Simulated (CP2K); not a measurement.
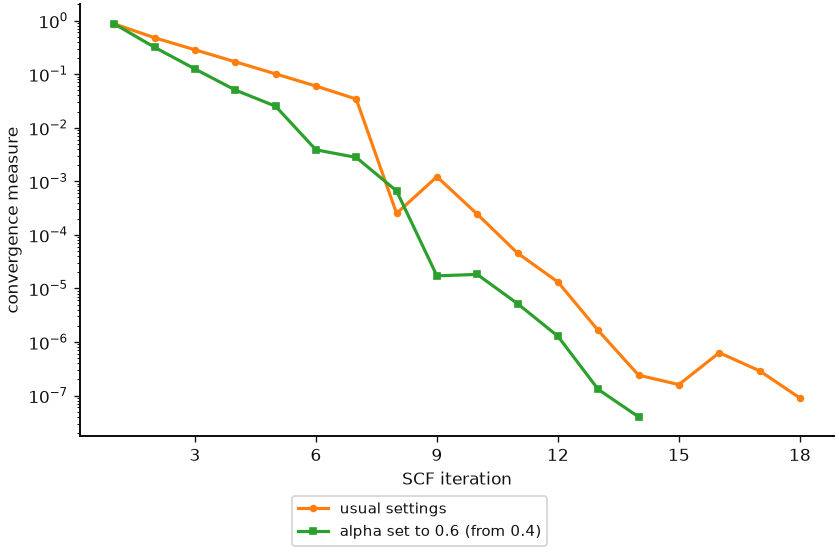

Two SCF runs that differ in one setting.
System: FHSi.
Method: CP2K, RHF PDG.

Which runs converged, and in how many iterations?

Answer. “alpha set to 0.6 (from 0.4)” converged in 14 iterations. “usual settings” converged in 18 iterations. CP2K mixes the density linearly, with weight alpha, until the error falls below EPS_DIIS, and only then turns to DIIS. That happens at step 7 with the usual settings and at step 5 in the changed run. Both end at the same energy within 1 meV.

Time and hardware: two timed runs behind this (inputs of 3 atoms) took 0.26 s of wall time each, on one thread of Arm Neoverse V1. The hosts were shared with other jobs, which can slow a run.
